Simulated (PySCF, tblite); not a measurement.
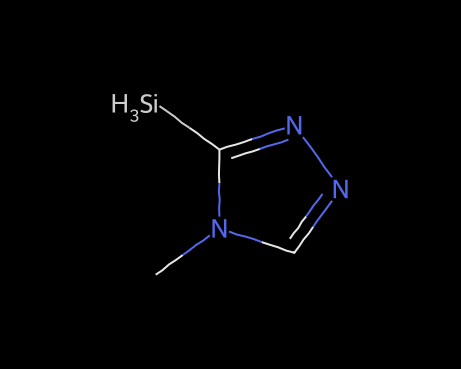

> Give its SMILES.

Cn1cnnc1[SiH3]

> Give the formula, hydrogens included.

C3H7N3Si.

> An optimisation with GFN2-xTB gave a structure of which point group?

C1.

The parts below concern this one geometry. Atoms keep their numbers from picture to picture. The geometry was computed by an optimisation with GFN2-xTB. A GFN2-xTB frequency run at this geometry shows a minimum.

**Electronic properties**

A GFN2-xTB frequency run at this geometry shows a minimum. Method: PBE0/pcSseg-1, gas phase (PySCF 2.14.0).

What does the calculation give?

- dipole moment: 5.80 D
- HOMO energy (Kohn–Sham orbital): −7.15 eV
- LUMO energy (Kohn–Sham orbital): −0.18 eV
- HOMO–LUMO gap: 6.96 eV

**Bond orders**

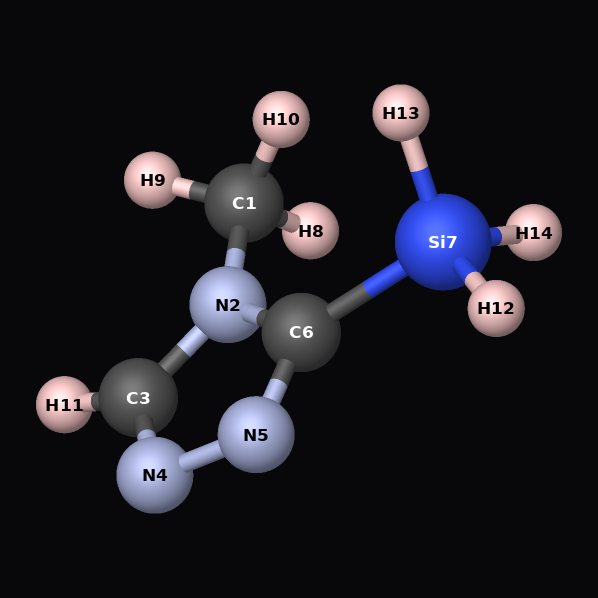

Every bond is drawn as one stick. A GFN2-xTB frequency run at this geometry shows a minimum. Computed with PBE0/pcSseg-1 (PySCF 2.14.0).

List the Mayer bond orders of C1–N2, C1–H8, C1–H9, C1–H10, N2–C3, N2–C6, C3–N4, C3–H11, N4–N5, N5–C6, C6–Si7, Si7–H12, Si7–H13, Si7–H14.

```
   bond  Mayer order  length (Å)
  C1–N2         0.91       1.433
  C1–H8         0.96       1.093
  C1–H9         0.96       1.090
 C1–H10         0.95       1.090
  N2–C3         1.17       1.358
  N2–C6         1.09       1.370
  C3–N4         1.61       1.300
 C3–H11         0.97       1.071
  N4–N5         1.25       1.338
  N5–C6         1.56       1.309
 C6–Si7         0.87       1.872
Si7–H12         0.96       1.452
Si7–H13         0.94       1.469
Si7–H14         0.94       1.469
```

**Charges**

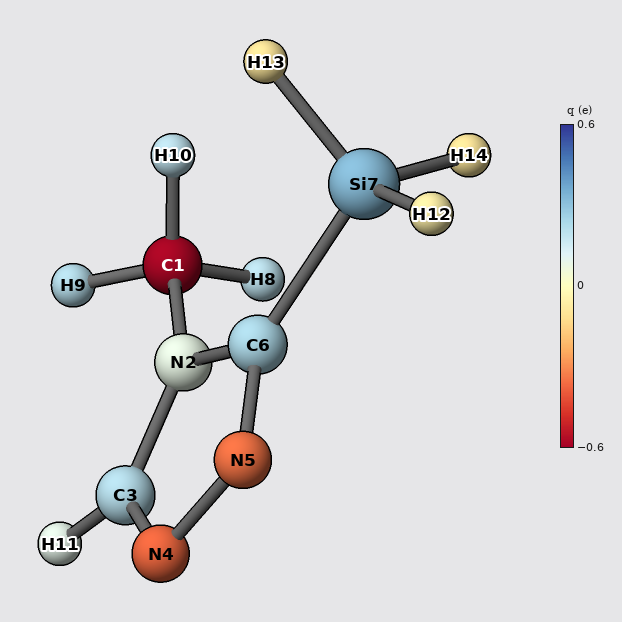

Atoms are coloured by their ESP-fitted charges. A GFN2-xTB frequency run at this geometry shows a minimum. Method: PBE0/pcSseg-1, gas phase (PySCF 2.14.0).

> Which atom carries the highest charge (most positive or least negative)?

Si7 (0.31 e).

> And the lowest?

C1 (−0.58 e).

Give the ESP-fitted charges atom by atom.

```
atom  value (e)
  C1      −0.58
  N2       0.08
  C3       0.21
  N4      −0.36
  N5      −0.34
  C6       0.23
 Si7       0.31
  H8       0.19
  H9       0.21
 H10       0.19
 H11       0.09
 H12      −0.05
 H13      −0.09
 H14      −0.09
```

**NMR shielding**

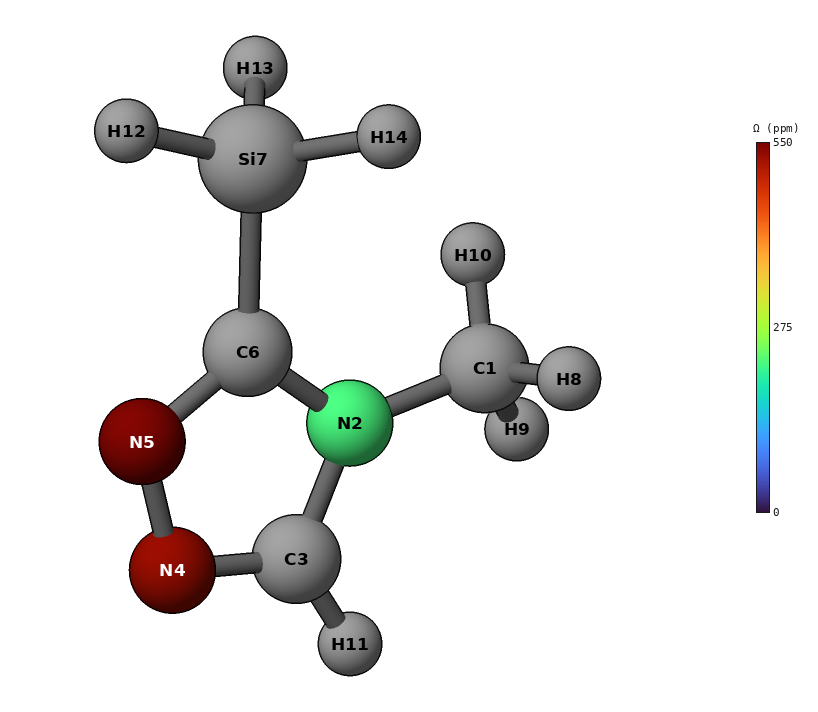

The N atoms are coloured by the span of their shielding tensor. A GFN2-xTB frequency run at this geometry shows a minimum. Properties computed with GIAO PBE0/pcSseg-1 NMR shielding, non-relativistic, gas phase (PySCF 2.14.0). Principal shieldings σ11 ≤ σ22 ≤ σ33, span Ω = σ33 − σ11, skew κ = 3(σiso − σ22)/Ω.

Give the shielding tensors of the N atoms.

```
atom     σ11     σ22    σ33    σiso      Ω      κ
  N2   −59.4   103.3  163.4    69.1  222.8  −0.46
  N4  −354.2  −142.6  175.7  −107.0  530.0   0.20
  N5  −384.0  −163.8  161.0  −128.9  545.0   0.19
```

Shieldings and span in ppm.

The geometry is semi-empirical. Around Si such bond lengths and angles can be off by a tenth of an ångström or more and by several degrees, and values that hang on the shape move with them.

Wall-clock, with 14 atoms in the input: PBE0/pcSseg-1 NMR shielding in PySCF, 15 s, on one thread of Arm Neoverse V2. Time covers all that its run computed. The hosts were shared with other jobs.
